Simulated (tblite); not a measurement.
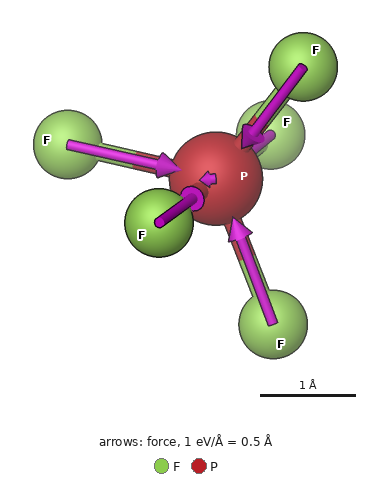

Starting geometry of PF₅ with the computed forces as purple arrows. Style: ball-and-stick. Shown from a free direction.

Method: GFN2-xTB geometry optimisation, gas phase in tblite 0.8.0. 

Question: What follows when this structure is relaxed?

Answer: It isn't relaxed: the largest force vector, on an F atom, is 2.57 eV/Å. The atoms end up moving mostly along the starting forces (cosine between the two patterns 1.00). The largest moves after the best rigid fit, 0.11 Å, are those of F atoms. By element the largest moves are F 0.11 Å, P 0.01 Å. Near-neighbour distances that change, for instance: F–P 1.675 → 1.559 Å, F–P 1.686 → 1.589 Å. The energy falls by 0.698 eV in 8 geometry steps.
